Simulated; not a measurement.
**Nudged elastic band, with input and output: Si2H4OF4**

System: Si2H4OF4.
Method: RKS LDA/def2-SVP.

It belongs to a series of runs on one base structure; here: band between the two ends. Figures and captions count atoms from 1; the log counts them from 0 in places.

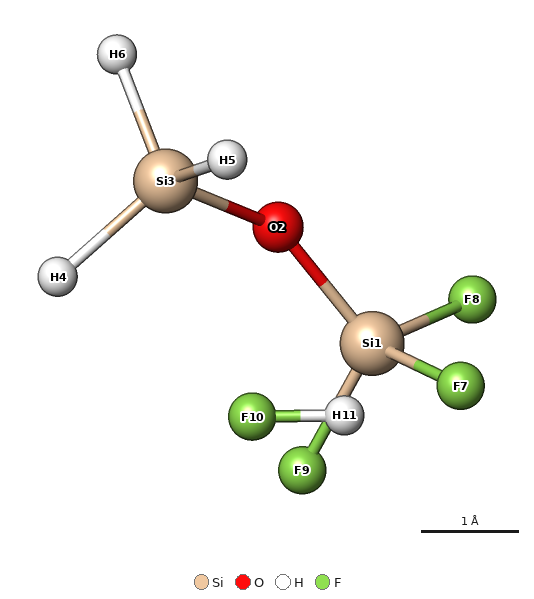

*The starting structure (ball-and-stick view, seen at a tilt; atoms are numbered from 1 in the order of the input).*

Bond lengths as drawn: F–H 0.96 Å, F–Si 1.59 to 1.63 Å, H–Si 1.50 Å and O–Si 1.60 to 1.69 Å.

## Input file
```yaml
crystal:
  periodic: [false, false, false]
  atoms:
    - { symbol: Si, position_ang: [-0.220176, 0.26605, 0.051079] }
    - { symbol: O, position_ang: [-0.965602, 0.389132, 1.457938] }
    - { symbol: Si, position_ang: [-1.269746, -0.441576, 2.892732] }
    - { symbol: H, position_ang: [-1.90419, -1.768878, 2.613228] }
    - { symbol: H, position_ang: [-0.002577, -0.567865, 3.685767] }
    - { symbol: H, position_ang: [-2.231794, 0.441092, 3.634424] }
    - { symbol: F, position_ang: [1.346603, -0.134745, 0.25038] }
    - { symbol: F, position_ang: [-0.189783, 1.672417, -0.6876] }
    - { symbol: F, position_ang: [-0.842406, -0.797447, -0.950433] }
    - { symbol: F, position_ang: [0.405664, -2.042313, 1.435706] }
    - { symbol: H, position_ang: [1.121604, -1.500769, 1.109678] }
basis:
  gaussian: { orbitals: def2-SVP }
hamiltonian:
  xc: lda
neb:
  order_check: false
  images: 5
  f_tol: 0.05
  max_iterations: 60
  final_atoms:
    - { symbol: Si, position_ang: [-0.02942701, -0.33435424, -0.08417394] }
    - { symbol: O, position_ang: [0.18734853, -0.58130882, 1.88901645] }
    - { symbol: Si, position_ang: [-1.14314637, -0.32002611, 2.95249761] }
    - { symbol: H, position_ang: [-2.29413292, -1.21187659, 2.60816541] }
    - { symbol: H, position_ang: [-0.57953545, -0.71423458, 4.29113776] }
    - { symbol: H, position_ang: [-1.47813596, 1.13393327, 2.92531442] }
    - { symbol: F, position_ang: [1.15837608, 0.72954793, 0.06395811] }
    - { symbol: F, position_ang: [-1.50163334, 0.11892541, 0.45839168] }
    - { symbol: F, position_ang: [-0.3556449, -0.17629324, -1.65079631] }
    - { symbol: F, position_ang: [0.41933694, -1.88441787, -0.09300727] }
    - { symbol: H, position_ang: [0.86419139, -1.24479715, 2.1323951] }
  initial_path:
    images:
      - { positions_ang: [[-0.220176, 0.26605, 0.051079], [-0.965602, 0.389132, 1.457938], [-1.269746, -0.441576, 2.892732], [-1.90419, -1.768878, 2.613228], [-0.002577, -0.567865, 3.685767], [-2.231794, 0.441092, 3.634424], [1.346603, -0.134745, 0.25038], [-0.189783, 1.672417, -0.6876], [-0.842406, -0.797447, -0.950433], [0.405664, -2.042313, 1.435706], [1.121604, -1.500769, 1.109678]] }
      - { positions_ang: [[-0.15218359, 0.18716854, 0.03536905], [-0.63987895, 0.25351592, 1.64969607], [-1.27746489, -0.44005915, 2.93024602], [-2.01409499, -1.59454748, 2.48744857], [-0.27453868, -0.77988238, 3.84167798], [-2.14174186, 0.55201268, 3.58041542], [1.38966023, -0.07959511, -0.01512243], [-0.3806301, 1.56301215, -0.62006766], [-0.8223287, -0.94824087, -0.81527793], [0.59270019, -1.85794752, 1.14095455], [0.96809833, -1.34033877, 1.27755938]] }
      - { positions_ang: [[-0.08419119, 0.10828707, 0.01965909], [-0.3141559, 0.11789985, 1.84145414], [-1.28518378, -0.4385423, 2.96776003], [-2.12399997, -1.42021697, 2.36166914], [-0.54650035, -0.99189977, 3.99758895], [-2.05168972, 0.66293335, 3.52640684], [1.43271746, -0.02444522, -0.28062487], [-0.57147719, 1.45360731, -0.55253533], [-0.80225141, -1.09903475, -0.68012286], [0.77973639, -1.67358203, 0.8462031], [0.81459266, -1.17990854, 1.44544076]] }
      - { positions_ang: [[-0.01619878, 0.02940561, 0.00394914], [0.01156715, -0.01771623, 2.0332122], [-1.29290266, -0.43702545, 3.00527405], [-2.23390496, -1.24588645, 2.23588971], [-0.81846203, -1.20391715, 4.15349993], [-1.96163757, 0.77385403, 3.47239826], [1.47577469, 0.03070468, -0.5461273], [-0.76232429, 1.34420246, -0.48500299], [-0.78217411, -1.24982862, -0.54496779], [0.96677258, -1.48921655, 0.55145165], [0.66108699, -1.01947831, 1.61332215]] }
      - { positions_ang: [[-0.02060819, -0.09184767, -0.02542522], [0.07016094, -0.20558042, 1.98514695], [-1.2429839, -0.39802567, 2.9876819], [-2.25398094, -1.23454983, 2.35998161], [-0.73881984, -1.04068963, 4.1993792], [-1.80047037, 0.89388044, 3.29003698], [1.36997515, 0.26365243, -0.3427655], [-1.00876064, 0.93577677, -0.1705381], [-0.63999771, -0.8919835, -0.9135773], [0.78429403, -1.62095032, 0.33663201], [0.72878846, -1.09458459, 1.78634646]] }
      - { positions_ang: [[-0.0250176, -0.21310096, -0.05479958], [0.12875474, -0.39344462, 1.9370817], [-1.19306514, -0.35902589, 2.97008976], [-2.27405693, -1.22321321, 2.48407351], [-0.65917764, -0.87746211, 4.24525848], [-1.63930316, 1.01390685, 3.1076757], [1.26417562, 0.49660018, -0.13940369], [-1.25519699, 0.52735109, 0.14392679], [-0.4978213, -0.53413837, -1.28218681], [0.60181549, -1.75268409, 0.12181237], [0.79648993, -1.16969087, 1.95937078]] }
      - { positions_ang: [[-0.02942701, -0.33435424, -0.08417394], [0.18734853, -0.58130882, 1.88901645], [-1.14314637, -0.32002611, 2.95249761], [-2.29413292, -1.21187659, 2.60816541], [-0.57953545, -0.71423458, 4.29113776], [-1.47813596, 1.13393327, 2.92531442], [1.15837608, 0.72954793, 0.06395811], [-1.50163334, 0.11892541, 0.45839168], [-0.3556449, -0.17629324, -1.65079631], [0.41933694, -1.88441787, -0.09300727], [0.86419139, -1.24479715, 2.1323951]] }
```

Run as:
```bash
dft run input.yaml --threads 4 --pin off --max-ram 5120MiB --backend cpu --events-out ev --progress --plain --runs-dir out
```

## The program's output
```
Engine: dft, x86_64-unknown-linux-gnu
Functional definition: SPW92
  exchange = slater_x
  correlation = pw_c
1359 factors; their error is unknown
mean field evaluation 1: about -28571.4080 eV, gradient 7.2e1 eV
mean field evaluation 2: about -28546.6527 eV, gradient 1.4e2 eV
mean field evaluation 4: about -28579.7170 eV, gradient 7.3e0 eV
mean field evaluation 8: about -28579.8017 eV, gradient 1.0e-1 eV
mean field evaluation 16: about -28579.7013 eV, gradient 3.2e-4 eV
mean field -28579.70127358 eV, -1050.2846497869 hartree, gradient 7.3e-5 eV, S^2 0.000000; 0 other end points of the search recorded, 0 dependent functions left out
the calculation of the forces begins
reference -28579.70130810 eV, -1050.2846510552 hartree; 38, 38 occupied and 88, 88 virtual orbitals, 1359 factors
1359 factors; their error is unknown
mean field evaluation 32: about -28579.9498 eV, gradient 1.5e-3 eV
mean field -28579.94983900 eV, -1050.2937843976 hartree, gradient 4.4e-5 eV, S^2 0.000000; 0 other end points of the search recorded, 0 dependent functions left out
[... from here on the field's lines of each further geometry are left out, up to the last ...]
NEB iter   1: max|band force component| = 4.081e1 eV/Å  barrier→ = 5.7754 eV  barrier← = 6.0239 eV  Δτ_max = 0.2000 Å  (189 SCF iters)
NEB iter   2: max|band force component| = 7.480e0 eV/Å  barrier→ = 1.7086 eV  barrier← = 1.9572 eV  Δτ_max = 0.2000 Å  (166 SCF iters)
NEB iter   3: max|band force component| = 2.863e0 eV/Å  barrier→ = 0.5802 eV  barrier← = 0.8287 eV  Δτ_max = 0.1034 Å  (158 SCF iters)
NEB iter   4: max|band force component| = 1.173e0 eV/Å  barrier→ = 0.4046 eV  barrier← = 0.6532 eV  Δτ_max = 0.0907 Å  (141 SCF iters)
NEB iter   5: max|band force component| = 4.187e-1 eV/Å  barrier→ = 0.3910 eV  barrier← = 0.6395 eV  CI = image 3  Δτ_max = 0.1094 Å  (141 SCF iters)
NEB iter   6: max|band force component| = 5.308e-1 eV/Å  barrier→ = 0.3525 eV  barrier← = 0.6011 eV  CI = image 3  Δτ_max = 0.0550 Å  (137 SCF iters)
NEB iter   7: max|band force component| = 3.561e-1 eV/Å  barrier→ = 0.3268 eV  barrier← = 0.5754 eV  CI = image 3  Δτ_max = 0.0552 Å  (141 SCF iters)
NEB iter   8: max|band force component| = 3.362e-1 eV/Å  barrier→ = 0.2977 eV  barrier← = 0.5463 eV  CI = image 3  Δτ_max = 0.0551 Å  (139 SCF iters)
NEB iter   9: max|band force component| = 3.321e-1 eV/Å  barrier→ = 0.2709 eV  barrier← = 0.5194 eV  CI = image 3  Δτ_max = 0.0549 Å  (142 SCF iters)
NEB iter  10: max|band force component| = 2.771e-1 eV/Å  barrier→ = 0.2454 eV  barrier← = 0.4939 eV  CI = image 3  Δτ_max = 0.0549 Å  (141 SCF iters)
NEB iter  11: max|band force component| = 9.243e-1 eV/Å  barrier→ = 0.2237 eV  barrier← = 0.4723 eV  CI = image 2  Δτ_max = 0.0275 Å  (140 SCF iters)
NEB iter  12: max|band force component| = 8.565e-1 eV/Å  barrier→ = 0.2222 eV  barrier← = 0.4707 eV  CI = image 2  Δτ_max = 0.0553 Å  (142 SCF iters)
NEB iter  13: max|band force component| = 7.650e-1 eV/Å  barrier→ = 0.2199 eV  barrier← = 0.4684 eV  CI = image 2  Δτ_max = 0.0551 Å  (138 SCF iters)
NEB iter  14: max|band force component| = 3.427e-1 eV/Å  barrier→ = 0.2104 eV  barrier← = 0.4589 eV  CI = image 2  Δτ_max = 0.1081 Å  (140 SCF iters)
NEB iter  15: max|band force component| = 4.869e-1 eV/Å  barrier→ = 0.2085 eV  barrier← = 0.4571 eV  CI = image 2  Δτ_max = 0.0555 Å  (140 SCF iters)
NEB iter  16: max|band force component| = 1.694e-1 eV/Å  barrier→ = 0.2081 eV  barrier← = 0.4566 eV  CI = image 2  Δτ_max = 0.0881 Å  (142 SCF iters)
NEB iter  17: max|band force component| = 9.016e-2 eV/Å  barrier→ = 0.2077 eV  barrier← = 0.4563 eV  CI = image 2  Δτ_max = 0.0205 Å  (142 SCF iters)
NEB iter  18: max|band force component| = 5.315e-2 eV/Å  barrier→ = 0.2076 eV  barrier← = 0.4561 eV  CI = image 2  Δτ_max = 0.1106 Å  (145 SCF iters)
NEB iter  19: max|band force component| = 1.393e-1 eV/Å  barrier→ = 0.2074 eV  barrier← = 0.4560 eV  CI = image 2  Δτ_max = 0.0332 Å  (141 SCF iters)
the calculation of the forces begins
reference -28579.83077017 eV, -1050.2894086986 hartree; 38, 38 occupied and 88, 88 virtual orbitals, 1359 factors
1359 factors; their error is unknown
mean field -28579.49400796 eV, -1050.2770329155 hartree, gradient 1.0e-5 eV, S^2 0.000000; 1 other end points of the search recorded, 0 dependent functions left out
the calculation of the forces begins
reference -28579.49404073 eV, -1050.2770341201 hartree; 38, 38 occupied and 88, 88 virtual orbitals, 1359 factors
NEB iter  20: max|band force component| = 3.564e-2 eV/Å  barrier→ = 0.2073 eV  barrier← = 0.4558 eV  CI = image 2  Δτ_max = 0.0000 Å  (279 SCF iters)
```

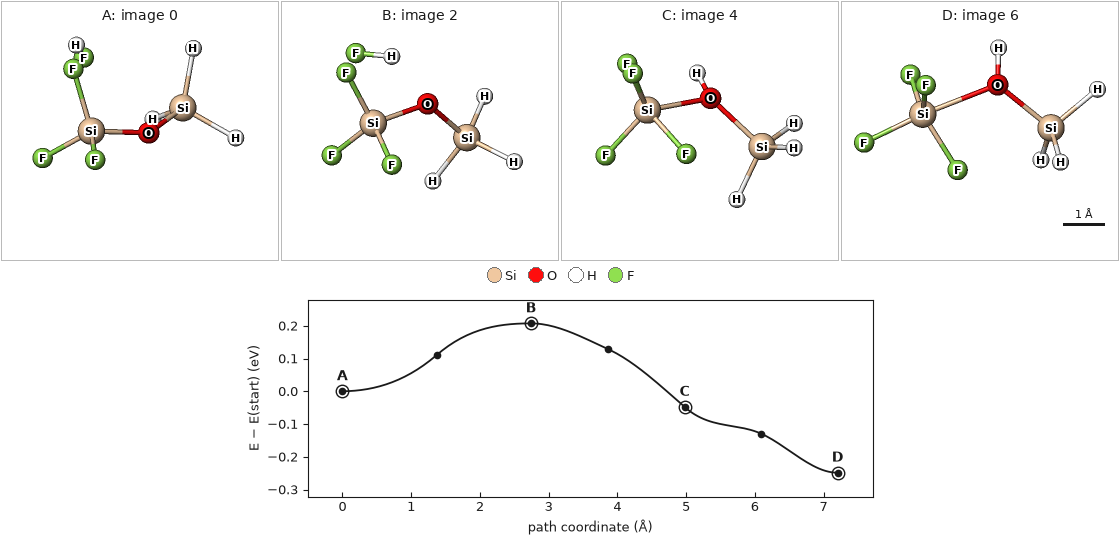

*Images of the last band (counted from 0; ball-and-stick, seen at a tilt) above the energy along the path; the line is a cubic interpolation that uses the forces.*

The highest image is number 2, 0.207 eV above the start and 0.456 eV above the end (the climbing image); the end lies 0.249 eV below the start. The path is 7.21 Å long. The band converged in 20 iterations.

```
Total energy: -28579.49404073 eV, -1050.2770341201 hartree
Atom 0 at    -0.125789     0.109267     0.092126 Å, force     0.013911    -0.011015    -0.005690 eV/Å
Atom 1 at    -0.085598     0.005277     1.729958 Å, force    -0.010188     0.006440     0.008350 eV/Å
Atom 2 at    -1.306929    -0.384980     2.840753 Å, force    -0.003023    -0.002342    -0.005886 eV/Å
Atom 3 at    -2.334835    -1.221091     2.135304 Å, force    -0.001036     0.000327    -0.001496 eV/Å
Atom 4 at    -0.636400    -1.157226     3.936229 Å, force     0.000638     0.001494     0.000401 eV/Å
Atom 5 at    -1.909995     0.885164     3.361587 Å, force     0.004906    -0.000952     0.005174 eV/Å
Atom 6 at     1.349000     0.254880    -0.469658 Å, force    -0.002530    -0.001600    -0.002524 eV/Å
Atom 7 at    -0.922723     1.435092    -0.294147 Å, force    -0.002580     0.007994     0.003768 eV/Å
Atom 8 at    -0.919903    -1.093183    -0.573667 Å, force     0.000732    -0.004656     0.000204 eV/Å
Atom 9 at     1.146600    -2.028575     1.075719 Å, force     0.001211    -0.003322    -0.002527 eV/Å
Atom 10 at     0.994167    -1.289527     1.658694 Å, force    -0.002041     0.007633     0.000225 eV/Å
Dipole moment:    -0.303102     0.161753     0.550293 e Å
this run last wrote the band of iteration 20 to [file]
```

## The last band as extended XYZ (Å, eV, eV/Å)
```
11
Properties=species:S:1:pos:R:3:forces:R:3 image=0 energy=-28579.70127
Si   -0.2202    0.2661    0.0511    0.0002  -0.0069  -0.0006
O    -0.9656    0.3891    1.4579   -0.0028   0.0067  -0.0058
Si   -1.2697   -0.4416    2.8927    0.0031  -0.0041  -0.0016
H    -1.9042   -1.7689    2.6132   -0.0007   0.0006   0.0019
H    -0.0026   -0.5679    3.6858   -0.0004   0.0007   0.0006
H    -2.2318    0.4411    3.6344   -0.0009   0.0012   0.0015
F     1.3466   -0.1347    0.2504    0.0029  -0.0004   0.0022
F    -0.1898    1.6724   -0.6876   -0.0038  -0.0002   0.0024
F    -0.8424   -0.7974   -0.9504    0.0009   0.0042   0.0005
F     0.4057   -2.0423    1.4357   -0.0014   0.0011  -0.0004
H     1.1216   -1.5008    1.1097    0.0029  -0.0028  -0.0007
11
Properties=species:S:1:pos:R:3:forces:R:3 image=1 energy=-28579.59021
Si   -0.2016    0.1953    0.1132   -0.0117   0.0146   0.0030
O    -0.4877    0.3903    1.6781   -0.0868   0.0749  -0.0239
Si   -1.3355   -0.4159    2.8838    0.0076  -0.0128   0.0117
H    -2.2396   -1.4274    2.2402    0.0133  -0.0331   0.0193
H    -0.3925   -1.0607    3.8529    0.0385   0.0138  -0.0123
H    -2.1390    0.6449    3.5779   -0.0321  -0.0383   0.0389
F     1.3839   -0.0460   -0.0997    0.0105  -0.0554   0.0571
F    -0.5554    1.5305   -0.6748    0.0669   0.0150  -0.0566
F    -0.9969   -0.9895   -0.5844   -0.0139   0.0180   0.0020
F     0.7839   -1.9701    1.3952   -0.0674   0.0025   0.0574
H     1.4280   -1.3364    1.1103    0.0751   0.0007  -0.0965
11
Properties=species:S:1:pos:R:3:forces:R:3 image=2 energy=-28579.49401
Si   -0.1258    0.1093    0.0921    0.0139  -0.0110  -0.0057
O    -0.0856    0.0053    1.7300   -0.0102   0.0064   0.0083
Si   -1.3069   -0.3850    2.8408   -0.0030  -0.0023  -0.0059
H    -2.3348   -1.2211    2.1353   -0.0010   0.0003  -0.0015
H    -0.6364   -1.1572    3.9362    0.0006   0.0015   0.0004
H    -1.9100    0.8852    3.3616    0.0049  -0.0010   0.0052
F     1.3490    0.2549   -0.4697   -0.0025  -0.0016  -0.0025
F    -0.9227    1.4351   -0.2941   -0.0026   0.0080   0.0038
F    -0.9199   -1.0932   -0.5737    0.0007  -0.0047   0.0002
F     1.1466   -2.0286    1.0757    0.0012  -0.0033  -0.0025
H     0.9942   -1.2895    1.6587   -0.0020   0.0076   0.0002
11
Properties=species:S:1:pos:R:3:forces:R:3 image=3 energy=-28579.57229
Si   -0.0631   -0.0820    0.1610    0.0141  -0.0028   0.0093
O    -0.0603   -0.3369    1.8048   -0.0247  -0.0446   0.0118
Si   -1.3691   -0.3094    2.8829    0.0016   0.0068   0.0176
H    -2.5127   -1.0468    2.2470   -0.0214   0.0247   0.0086
H    -0.8733   -1.0355    4.0973   -0.0257   0.0083   0.0163
H    -1.7501    1.1006    3.2152    0.0165   0.0271  -0.0224
F     1.2743    0.5515   -0.4153    0.0062   0.0441   0.0011
F    -1.1518    1.0927    0.0170   -0.0076  -0.0344   0.0348
F    -0.6922   -1.2553   -0.7098    0.0135  -0.0312  -0.0166
F     1.3959   -1.7286    0.6667    0.0261   0.0243  -0.0519
H     1.0500   -1.4353    1.5262    0.0015  -0.0224  -0.0086
11
Properties=species:S:1:pos:R:3:forces:R:3 image=4 energy=-28579.74903
Si    0.1296   -0.3008    0.0783    0.0404  -0.0422  -0.0303
O     0.0864   -0.5836    1.8884    0.0282  -0.0926   0.0548
Si   -1.3307   -0.3077    2.8650    0.0176   0.0031  -0.0244
H    -2.4983   -0.9490    2.1886   -0.0060   0.0189  -0.0145
H    -0.9542   -1.0530    4.1142   -0.0433   0.0214   0.0065
H    -1.4870    1.1515    3.1244    0.0543   0.0147  -0.0269
F     1.1161    0.8004   -0.5412   -0.0266   0.0610  -0.0329
F    -1.0972    0.7580    0.4498    0.0353  -0.1048   0.0877
F    -0.7795   -1.2044   -0.8908   -0.0107  -0.0040  -0.0452
F     1.3175   -1.4696    0.2505   -0.0113   0.0810  -0.0964
H     0.7448   -1.3268    1.9655   -0.0779   0.0436   0.1216
11
Properties=species:S:1:pos:R:3:forces:R:3 image=5 energy=-28579.83074
Si    0.0423   -0.3632    0.0045   -0.0178  -0.0208   0.0298
O     0.1430   -0.6352    1.8817    0.0140   0.0217  -0.0114
Si   -1.2359   -0.2797    2.8849    0.0336  -0.0201   0.0049
H    -2.4537   -0.9849    2.3836   -0.0059   0.0115   0.0154
H    -0.7915   -0.9228    4.1720   -0.0003   0.0314   0.0201
H    -1.3613    1.1960    3.0577   -0.0117   0.0024  -0.0257
F     1.0487    0.8685   -0.1457    0.0117   0.0115   0.0459
F    -1.3567    0.3645    0.5370   -0.0385  -0.0349  -0.0046
F    -0.5967   -0.7141   -1.4309    0.0213   0.0347  -0.0503
F     1.0149   -1.6807    0.0382   -0.0138  -0.0225  -0.0269
H     0.7945   -1.3333    2.1099    0.0075  -0.0151   0.0028
11
Properties=species:S:1:pos:R:3:forces:R:3 image=6 energy=-28579.94984
Si   -0.0294   -0.3344   -0.0842   -0.0097   0.0002   0.0031
O     0.1873   -0.5813    1.8890   -0.0013  -0.0134   0.0066
Si   -1.1431   -0.3200    2.9525   -0.0074   0.0075  -0.0012
H    -2.2941   -1.2119    2.6082   -0.0022  -0.0048   0.0039
H    -0.5795   -0.7142    4.2911    0.0033   0.0043  -0.0072
H    -1.4781    1.1339    2.9253    0.0001   0.0023   0.0073
F     1.1584    0.7295    0.0640    0.0082   0.0030  -0.0043
F    -1.5016    0.1189    0.4584    0.0026  -0.0031  -0.0020
F    -0.3556   -0.1763   -1.6508    0.0021  -0.0010  -0.0018
F     0.4193   -1.8844   -0.0930    0.0052   0.0066   0.0017
H     0.8642   -1.2448    2.1324   -0.0009  -0.0016  -0.0061
```

## Key numbers

- outcome: converged
- highest image above the start: 0.207 eV
- highest image above the end: 0.456 eV
- hardware: 4 threads of AMD EPYC (Zen 5), 16 GiB of memory available, shared host
- wall time: 36 s (CPU time 2 min)
- peak memory: 0.2 GiB

## Notes

Whether the highest image is a saddle point, and of what order, was not checked.
